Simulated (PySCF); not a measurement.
**NMR shielding calculation, with input and output: C4H3F5O**

The run: NMR shielding calculation of C4H3F5O. Method and program: GIAO BLYP/pcSseg-1 NMR shielding, non-relativistic, gas phase (PySCF 2.14.0).

The geometry comes from this level: GFN2-xTB. It belongs to a series of runs on one base structure; here: BLYP/pcSseg-1; grid level 1. Figures and captions count atoms from 1; the log counts them from 0 in places.

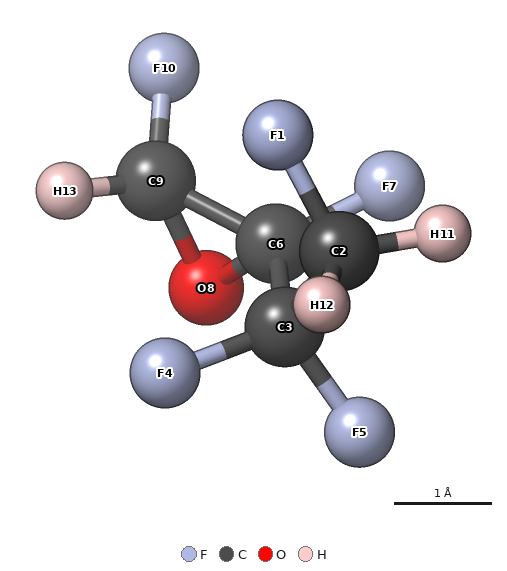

*The structure (ball-and-stick view, seen at a tilt; atoms are numbered from 1 in the order of the input).*

Bond lengths as drawn: C–C 1.47 to 1.53 Å, C–F 1.34 to 1.36 Å, C–H 1.09 Å and C–O 1.38 Å.

## Summary

```csv
quantity,value
outcome,converged
total energy,−728.458937 hartree
HOMO,−7.37 eV
LUMO,−0.03 eV
dipole moment,2.10 D
"isotropic shielding, F",291.8 to 423.2 ppm
"isotropic shielding, C",48.0 to 87.5 ppm
"isotropic shielding, O",202.3 ppm
"isotropic shielding, H",26.3 to 26.7 ppm
hardware,"1 CPU thread, shared host"
wall time,23 s
peak memory,0.71 GiB
```

## Notes

Settings chosen away from the usual ones: BLYP/pcSseg-1; grid level 1.

## Input file
```
{"job": {"kind": "nmr", "xc": "BLYP", "basis": "pcSseg-1", "pop": true, "grid": 1}, "charge": 0, "multiplicity": 1}
F     -1.037578    -0.731092     1.556171
C     -1.652405    -0.275827     0.429449
C     -0.644437     0.520171    -0.407341
F     -0.401182     1.728439     0.160762
F     -1.184427     0.782999    -1.619786
C      0.685395    -0.215751    -0.554070
F      0.507572    -1.473552    -1.013979
O      1.781894     0.456062    -1.043847
C      1.858322     0.069477     0.281325
F      2.700155    -0.932356     0.561066
H     -2.005668    -1.138165    -0.143848
H     -2.481554     0.372699     0.728359
H      1.869524     0.837381     1.048009
```

The first line tells a small driver script what to run in PySCF; the rest is the geometry in Å.

Command:
```bash
OMP_NUM_THREADS=1 python <driver script> task.json out
```

## Output
```
final grid: 59816 points
cycle   1  E = -728.2197568858  dE =  1.689e+00  |g| = 1.255e+00  |ddm| = 3.270e+00
cycle   2  E = -727.2693978582  dE =  9.504e-01  |g| = 2.739e+00  |ddm| = 2.783e+00
cycle   3  E = -728.4496080589  dE = -1.180e+00  |g| = 2.163e-01  |ddm| = 2.054e+00
cycle   4  E = -728.4545385867  dE = -4.931e-03  |g| = 1.622e-01  |ddm| = 2.679e-01
cycle   5  E = -728.4585760014  dE = -4.037e-03  |g| = 4.338e-02  |ddm| = 1.247e-01
cycle   6  E = -728.4589114905  dE = -3.355e-04  |g| = 1.143e-02  |ddm| = 3.985e-02
cycle   7  E = -728.4589355612  dE = -2.407e-05  |g| = 3.133e-03  |ddm| = 9.835e-03
cycle   8  E = -728.4589374063  dE = -1.845e-06  |g| = 5.972e-04  |ddm| = 2.485e-03
cycle   9  E = -728.4589374619  dE = -5.561e-08  |g| = 2.545e-04  |ddm| = 5.785e-04
cycle  10  E = -728.4589374732  dE = -1.124e-08  |g| = 5.902e-05  |ddm| = 1.812e-04
cycle  11  E = -728.4589374735  dE = -3.570e-10  |g| = 3.618e-05  |ddm| = 6.515e-05
cycle  12  E = -728.4589374738  dE = -2.387e-10  |g| = 6.270e-06  |ddm| = 3.184e-05
converged SCF energy = -728.4589374738

GIAO shielding tensors (ppm)
atom      isotropic    diamagn.    paramagn.     s11        s22        s33       span
  0 F      423.246     475.437     -52.191    401.555    404.435    463.747     62.192
  1 C       87.534     242.243    -154.709     61.752     67.972    132.878     71.126
  2 C       48.015     242.412    -194.397     36.399     46.453     61.194     24.795
  3 F      291.797     475.094    -183.296    208.454    324.677    342.261    133.808
  4 F      306.281     471.879    -165.598    202.832    329.540    386.471    183.639
  5 C       79.612     245.845    -166.232     23.628     66.936    148.273    124.645
  6 F      348.604     474.666    -126.062    259.949    370.852    415.011    155.062
  7 O      202.264     399.317    -197.053     84.796    164.048    357.948    273.152
  8 C       82.962     252.546    -169.584     27.867     70.666    150.352    122.486
  9 F      341.888     468.293    -126.405    248.665    368.078    408.920    160.255
 10 H       26.456      28.302      -1.846     23.783     26.505     29.081      5.297
 11 H       26.718      27.097      -0.379     23.208     26.796     30.149      6.941
 12 H       26.276      30.604      -4.328     21.094     27.324     30.410      9.316
```

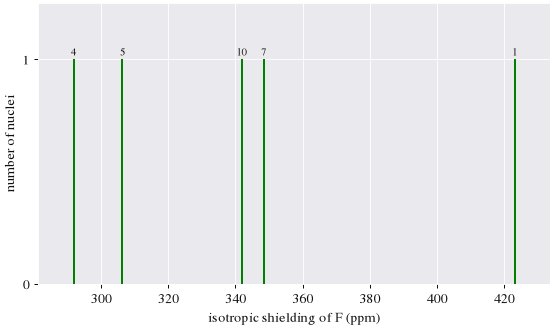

*Isotropic shieldings of the fluorine nuclei in this fixed geometry, labelled by atom number; shielding grows to the right, so chemical shift grows to the left.*

The least shielded is F4 (291.8 ppm), the most shielded F1 (423.2 ppm).

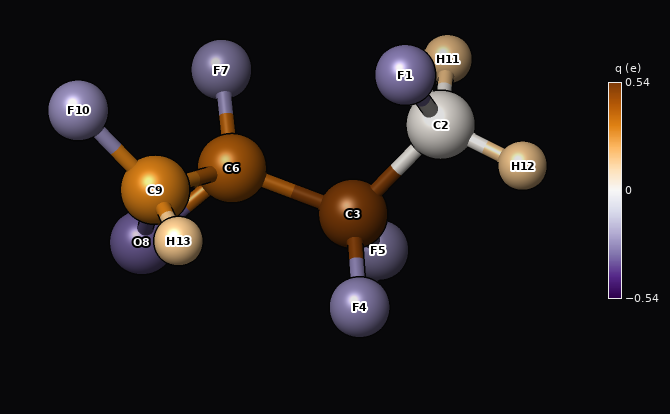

*IAO charges, as the colour of each atom (ball-and-stick view, seen at a tilt; atoms are numbered from 1 in the order of the input).*

By element: F −0.30 to −0.26, C +0.02 to +0.52, O −0.34 and H +0.15 to +0.16 e.

Hardware: one thread of Intel Xeon Platinum 8488C. The machine was shared with other jobs.
